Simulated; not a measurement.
# Ti₂NCl₂ MXene bilayer: how its atoms lie

Ti₂NCl₂ MXene bilayer; a = 3.199 Å in the plane. This is the relaxed structure, by PBE with D3(BJ) dispersion.

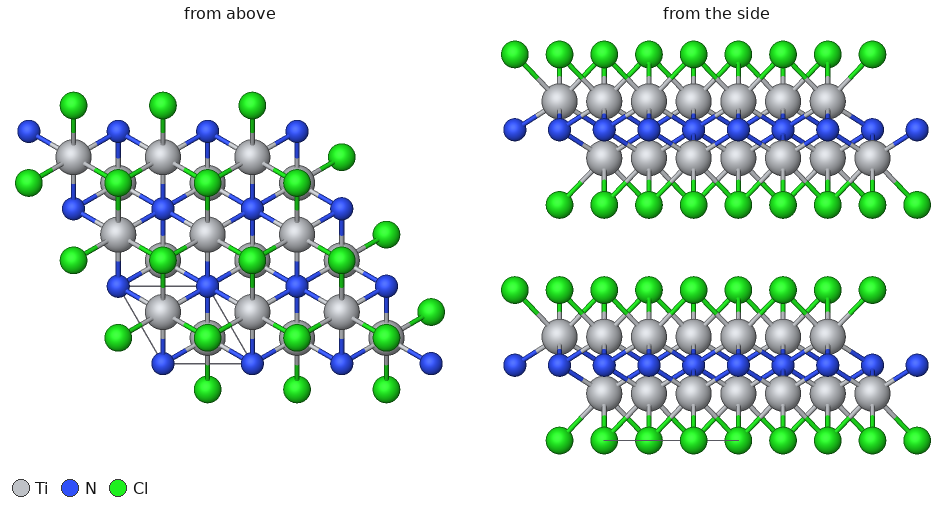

Two layers lie on one another. The gap between them, from the highest nuclei of one to the lowest of the next, measures 3.05 Å, and no bonds cross it. The closest atoms on its two sides are 3.56 Å apart. Each Ti has three N and three Cl neighbours, 2.11–2.50 Å away, at the corners of a distorted octahedron. Seen from above, the upper and lower neighbours of Ti show at different places, turned by about 60°, which tells the octahedron from a prism.

Measured cost: 1.8 min on 4 threads of Arm Neoverse V1, shared host (cell relaxation, PBE-D3(BJ), Ti2NCl2, 10 atoms, k-mesh 12×12×1, cutoff 420 eV).
